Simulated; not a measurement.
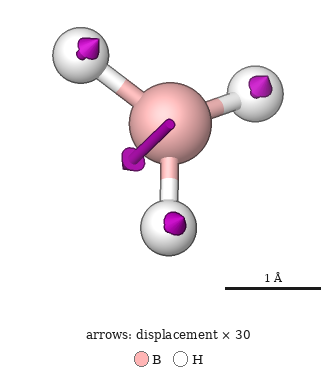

A relaxation of BH$_{3}$. The starting structure is drawn; purple arrows show the displacements, 30 times their true length. The two geometries are superimposed by the best rigid fit.

Style: ball-and-stick. Shown at a tilt.

It is one of the separated products of a reaction.

Computed with an electronic-structure code, RKS PBE0-D4/def2-TZVP.

Input
```yaml
crystal:
  periodic: [false, false, false]
  atoms:
    - {symbol: B, position_ang: [0.446495, -1.377525, 0.315079]}
    - {symbol: H, position_ang: [-0.682357, -1.751904, 0.215198]}
    - {symbol: H, position_ang: [0.859103, -0.985076, 1.363954]}
    - {symbol: H, position_ang: [1.203501, -1.531857, -0.597781]}
basis:
  gaussian: {orbitals: def2-TZVP}
hamiltonian: {xc: pbe0, dispersion: d4}
relax: {f_tol: 0.005, max_steps: 200}
```

Launched with:
```bash
dft run in.yaml --threads 2 --pin off --events-out ev --progress --plain --max-ram 4352MiB
```

Question: What did the optimiser do to the structure, and how much energy did it gain?

Answer: The atom that moves furthest after the best rigid fit is B1 (0.036 Å). Largest moves by element: B 0.036 Å, H 0.012 Å. Over 1 accepted move (2 points after the start) the energy falls by 0.32 kcal/mol. The largest force component goes from 0.52 to 0.0034 eV/Å. The line search rejected the trial step at point 1 of the run, counted from 0.

The PBE0-D4/def2-TZVP relaxation behind this (4 atoms in its input) needed 0.9 s of wall time on 2 threads (processor not recorded). The program was a development build.
